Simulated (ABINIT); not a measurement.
**Rpa calculation of AlCl (part 1 of 3)**

- system: AlCl (4 atoms in the cell)
- method: Kohn-Sham DFT of a periodic cell, LDA, PseudoDojo NC SR LDA v0.4.1 standard, RPA, no spin polarisation (ABINIT 10.8.3)

The structure was made by swapping elements on the sites of another compound; it need not be a known phase.

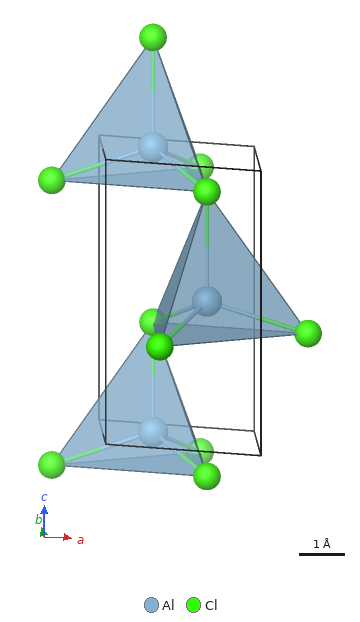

Figure 1. The input geometry (polyhedral view of the cell of the calculation, seen at an oblique angle; polyhedra are completed across the faces of the cell). An atom can appear more than once, as a periodic image.

## Input file
```
ndtset 3

pp_dirpath "./"
pseudos "Al.upf, Cl.upf"

acell 3.97988499 3.9798849828 6.52857966 Angstrom
rprim
     1.0000000000     0.0000000000     0.0000000000
    -0.4999999997     0.8660254040     0.0000000000
     0.0000000000     0.0000000000     1.0000000000
ntypat 2
znucl 13 17
natom 4
typat 1 1 2 2
xred
            1/3            2/3            0.0
            2/3            1/3            1/2
            1/3            2/3   0.3849999900
            2/3            1/3   0.8849999900

ecut 28.0

kptopt 1
ngkpt 4 4 2
nshiftk 1
shiftk 0.0 0.0 0.0
istwfk *1

ixc 7

occopt 1

nstep 80
diemac 6.0

iomode 3
prteig 0
prtebands 0

nband1 10
tolvrs1 1.0e-12
prtden1 1
prtwf1 0

iscf2 -2
getden2 1
nband2 292
nbdbuf2 26
tolwfr2 1.0e-12
nstep2 120
prtden2 0

optdriver3 3
getwfk3 2
nband3 266
ecuteps3 7.5
ecutwfn3 17.0
inclvkb3 2
gwcalctyp3 1
gwrpacorr3 1
nfreqim3 10
```

Machine: 1 thread of Intel Xeon (Granite Rapids), 32 GiB of memory available, shared host.

Run as:
```bash
abinit run.abi > log 2>&1
```

## Log
```
.Version 10.8.3 of ABINIT
 DATASET    1 : space group P6_3 m c (#186); Bravais hP (primitive hexag.)
================================================================================
 Values of the parameters that define the memory need for DATASET  1.
     intxc =       0    ionmov =       0      iscf =       7    lmnmax =       6
     lnmax =       6     mgfft =      60  mpssoang =       3    mqgrid =    3001
     natom =       4  nloc_mem =       1    nspden =       1   nspinor =       1
    nsppol =       1      nsym =      12    n1xccc =    2501    ntypat =       2
    occopt =       1   xclevel =       1
       mpw =        4302          nfft =       77760          nkpt =           8
================================================================================
================================================================================

 DATASET    2 : space group P6_3 m c (#186); Bravais hP (primitive hexag.)
================================================================================
 Values of the parameters that define the memory need for DATASET  2.
     intxc =       0    ionmov =       0      iscf =      -2    lmnmax =       6
     lnmax =       6     mgfft =      60  mpssoang =       3    mqgrid =    3001
     natom =       4  nloc_mem =       1    nspden =       1   nspinor =       1
    nsppol =       1      nsym =      12    n1xccc =    2501    ntypat =       2
    occopt =       1   xclevel =       1
       mpw =        4302          nfft =       77760          nkpt =           8
================================================================================
================================================================================

 DATASET    3 : space group P6_3 m c (#186); Bravais hP (primitive hexag.)
================================================================================
 Values of the parameters that define the memory need for DATASET  3.
     intxc =       0    ionmov =       0      iscf =       7    lmnmax =       6
     lnmax =       6     mgfft =      48  mpssoang =       3    mqgrid =    3001
     natom =       4  nloc_mem =       1    nspden =       1   nspinor =       1
    nsppol =       1      nsym =      12    n1xccc =    2501    ntypat =       2
    occopt =       1   xclevel =       1
       mpw =        2039          nfft =       43200          nkpt =           8
================================================================================
================================================================================

--------------------------------------------------------------------------------
------------- Echo of variables that govern the present computation ------------
--------------------------------------------------------------------------------
 -outvars: echo values of preprocessed input variables --------
            acell      7.5208926437E+00  7.5208926301E+00  1.2337227549E+01 Bohr
              amu      2.69815390E+01  3.54527000E+01
           diemac      6.00000000E+00
             ecut1     2.80000000E+01 Hartree
             ecut2     2.80000000E+01 Hartree
             ecut3     1.70000000E+01 Hartree
          ecuteps1     0.00000000E+00 Hartree
          ecuteps2     0.00000000E+00 Hartree
          ecuteps3     7.50000000E+00 Hartree
          ecutwfn1     0.00000000E+00 Hartree
          ecutwfn2     0.00000000E+00 Hartree
          ecutwfn3     1.70000000E+01 Hartree
           getden1          0
           getden2          1
           getden3          0
           getwfk1          0
           getwfk2          0
           getwfk3          2
        gwcalctyp1          0
        gwcalctyp2          0
        gwcalctyp3          1
        gwrpacorr1          0
        gwrpacorr2          0
        gwrpacorr3          1
             iscf1          7
             iscf2         -2
             iscf3          7
              ixc           7
           jdtset        1    2    3
         kptrlatt        4    0    0      0    4    0      0    0    2
          kptrlen      2.46744551E+01
            natom           4
            nband1         10
            nband2        292
            nband3        266
           nbdbuf1          0
           nbdbuf2         26
           nbdbuf3          0
           ndtset           3
          nfreqim1         -1
          nfreqim2         -1
          nfreqim3         10
            ngfft1         36      36      60
            ngfft2         36      36      60
            ngfft3         30      30      48
             nkpt           8
           npweps1          0
           npweps2          0
           npweps3        591
            nstep1         80
            nstep2        120
            nstep3         80
             nsym          12
           ntypat           2
        optdriver1          0
        optdriver2          0
        optdriver3          3
           prtden1          1
           prtden2          0
           prtden3          1
        prtebands           0
           prteig           0
            prtwf1          0
            prtwf2          1
            prtwf3          1
            rprim      1.0000000000E+00  0.0000000000E+00  0.0000000000E+00
                      -4.9999999970E-01  8.6602540400E-01  0.0000000000E+00
                       0.0000000000E+00  0.0000000000E+00  1.0000000000E+00
          spgroup         186
           tolvrs1     1.00000000E-12
           tolvrs2     0.00000000E+00
           tolvrs3     0.00000000E+00
           tolwfr1     0.00000000E+00
           tolwfr2     1.00000000E-12
           tolwfr3     0.00000000E+00
            typat      1  1  2  2
           xangst      3.1959770538E-09  2.2977876667E+00  0.0000000000E+00
                       1.9899424966E+00  1.1488938334E+00  3.2642898300E+00
                       3.1959770538E-09  2.2977876667E+00  2.5135031038E+00
                       1.9899424966E+00  1.1488938334E+00  5.7777929338E+00
            xcart      6.0395213364E-09  4.3421893856E+00  0.0000000000E+00
                       3.7604463249E+00  2.1710946928E+00  6.1686137743E+00
                       6.0395213364E-09  4.3421893856E+00  4.7498324828E+00
                       3.7604463249E+00  2.1710946928E+00  1.0918446257E+01
             xred      3.3333333333E-01  6.6666666667E-01  0.0000000000E+00
                       6.6666666667E-01  3.3333333333E-01  5.0000000000E-01
                       3.3333333333E-01  6.6666666667E-01  3.8499999000E-01
                       6.6666666667E-01  3.3333333333E-01  8.8499999000E-01
            znucl       13.00000   17.00000

================================================================================

 chkinp: Checking input parameters for consistency, jdtset=   1.

 chkinp: Checking input parameters for consistency, jdtset=   2.

 chkinp: Checking input parameters for consistency, jdtset=   3.

================================================================================
== DATASET  1 ==================================================================

--- !DatasetInfo
iteration_state: {dtset: 1, }
dimensions: {natom: 4, nkpt: 8, mband: 10, nsppol: 1, nspinor: 1, nspden: 1, mpw: 4302, }
cutoff_energies: {ecut:  28.0, pawecutdg:  -1.0, }
electrons: {nelect:   2.00000000E+01, charge:   0.00000000E+00, occopt:   1.00000000E+00, tsmear:   1.00000000E-02, }
meta: {optdriver: 0, ionmov: 0, optcell: 0, iscf: 7, paral_kgb: 0, }
...

 Exchange-correlation functional for the present dataset will be:
  LDA: Perdew-Wang 92 LSD fit to Ceperley-Alder data - ixc=7
  J.P.Perdew and Y.Wang, PRB 45, 13244 (1992)

 Real(R)+Recip(G) space primitive vectors, cartesian coordinates (Bohr,Bohr^-1):
 R(1)=  7.5208926  0.0000000  0.0000000  G(1)=  0.1329629  0.0767662  0.0000000
 R(2)= -3.7604463  6.5132841  0.0000000  G(2)=  0.0000000  0.1535324  0.0000000
 R(3)=  0.0000000  0.0000000 12.3372275  G(3)=  0.0000000  0.0000000  0.0810555
 Unit cell volume ucvol=  6.0434785E+02 bohr^3
 Angles (23,13,12)=  9.00000000E+01  9.00000000E+01  1.20000000E+02 degrees

 getcut: wavevector=  0.0000  0.0000  0.0000  ngfft=  36  36  60
         ecut(hartree)=     28.000   => boxcut(ratio)=   2.00950

--- Pseudopotential description ------------------------------------------------
- pspini: atom type   1  psp file is ./Al.upf
  13.00000   3.00000  180309                  znucl, zion, pspdat
12 -1012 2 -1 1854                            pspcod,pspxc,lmax,lloc,mmax
     nproj     2     2     2

- pspini: atom type   2  psp file is ./Cl.upf
  17.00000   7.00000  180309                  znucl, zion, pspdat
12 -1012 2 -1 1016                            pspcod,pspxc,lmax,lloc,mmax
     nproj     2     2     2

   3.78378659E+02                                ecore*ucvol(ha*bohr**3)
--------------------------------------------------------------------------------

================================================================================

--- !BeginCycle
iteration_state: {dtset: 1, }
solver: {iscf: 7, nstep: 80, nline: 4, wfoptalg: 0, }
tolerances: {tolvrs: 1.00E-12, }
...

     iter   Etot(hartree)      deltaE(h)  residm     vres2
 ETOT  1  -37.386140082683    -3.739E+01 3.542E-02 1.448E+01
 ETOT  2  -37.468631639422    -8.249E-02 1.303E-03 3.692E+00
 ETOT  3  -37.471184372989    -2.553E-03 1.519E-03 5.023E-01
 ETOT  4  -37.471996663407    -8.123E-04 4.091E-04 1.308E-01
 ETOT  5  -37.472320571715    -3.239E-04 3.098E-04 7.158E-03
 ETOT  6  -37.472481881381    -1.613E-04 1.151E-04 2.631E-03
 ETOT  7  -37.472563443112    -8.156E-05 8.813E-05 2.990E-03
 ETOT  8  -37.472605720489    -4.228E-05 2.814E-05 7.508E-05
 ETOT  9  -37.472627218374    -2.150E-05 2.530E-05 1.728E-03
 ETOT 10  -37.472638791823    -1.157E-05 6.914E-06 7.055E-06
 ETOT 11  -37.472644520707    -5.729E-06 6.811E-06 5.578E-05
 ETOT 12  -37.472647491198    -2.970E-06 1.882E-06 1.143E-04
 ETOT 13  -37.472649005982    -1.515E-06 1.812E-06 7.430E-05
 ETOT 14  -37.472649799620    -7.936E-07 4.897E-07 2.972E-05
 ETOT 15  -37.472650167626    -3.680E-07 4.258E-07 9.379E-05
 ETOT 16  -37.472650393693    -2.261E-07 1.491E-07 4.681E-06
 ETOT 17  -37.472650504733    -1.110E-07 1.241E-07 5.891E-07
 ETOT 18  -37.472650562551    -5.782E-08 4.089E-08 9.693E-07
 ETOT 19  -37.472650592732    -3.018E-08 3.440E-08 1.013E-06
 ETOT 20  -37.472650608735    -1.600E-08 1.099E-08 2.717E-07
 ETOT 21  -37.472650616547    -7.811E-09 8.627E-09 1.254E-06
 ETOT 22  -37.472650621188    -4.642E-09 3.359E-09 2.485E-08
 ETOT 23  -37.472650623512    -2.323E-09 2.566E-09 9.104E-08
 ETOT 24  -37.472650624752    -1.240E-09 8.981E-10 2.033E-08
 ETOT 25  -37.472650625397    -6.450E-10 7.055E-10 7.335E-09
 ETOT 26  -37.472650625735    -3.383E-10 2.430E-10 1.460E-10
 ETOT 27  -37.472650625913    -1.781E-10 1.993E-10 3.394E-09
 ETOT 28  -37.472650626006    -9.229E-11 7.100E-11 1.542E-08
 ETOT 29  -37.472650626054    -4.845E-11 5.645E-11 1.793E-08
 ETOT 30  -37.472650626084    -2.953E-11 1.734E-11 1.258E-09
 ETOT 31  -37.472650626097    -1.322E-11 1.550E-11 1.492E-09
 ETOT 32  -37.472650626097    -2.416E-13 6.896E-12 3.302E-08
 ETOT 33  -37.472650626089     8.022E-12 5.910E-12 8.331E-08
 ETOT 34  -37.472650626110    -2.050E-11 8.703E-13 1.087E-09
 ETOT 35  -37.472650626109     4.263E-14 8.742E-13 6.195E-09
 ETOT 36  -37.472650626110    -6.963E-13 6.161E-13 3.414E-09
 ETOT 37  -37.472650626111    -9.450E-13 2.695E-13 8.590E-10
 ETOT 38  -37.472650626111    -2.984E-13 1.154E-13 6.680E-10
 ETOT 39  -37.472650626112    -1.421E-13 4.251E-14 3.601E-11
 ETOT 40  -37.472650626112    -2.416E-13 3.385E-14 2.923E-11
 ETOT 41  -37.472650626112    -7.105E-15 7.868E-15 1.544E-11
 ETOT 42  -37.472650626112     2.629E-13 9.232E-15 2.363E-12
 ETOT 43  -37.472650626112    -2.700E-13 2.157E-15 1.719E-12
 ETOT 44  -37.472650626112     1.990E-13 2.389E-15 1.303E-12
 ETOT 45  -37.472650626112    -4.690E-13 5.943E-16 1.980E-12
 ETOT 46  -37.472650626112     4.192E-13 4.604E-16 2.074E-14

 At SCF step   46       vres2   =  2.07E-14 < tolvrs=  1.00E-12 =>converged.

 Cartesian components of stress tensor (hartree/bohr^3)
  sigma(1 1)= -5.49700419E-04  sigma(3 2)=  0.00000000E+00
  sigma(2 2)= -5.49700418E-04  sigma(3 1)=  0.00000000E+00
  sigma(3 3)= -4.49785805E-04  sigma(2 1)= -6.76367228E-13
```

Run time: the ABINIT run behind this (4 atoms in its input) took 22 min of wall time on one thread of Intel Xeon 6975P-C (Granite Rapids). The machine was shared with other jobs.
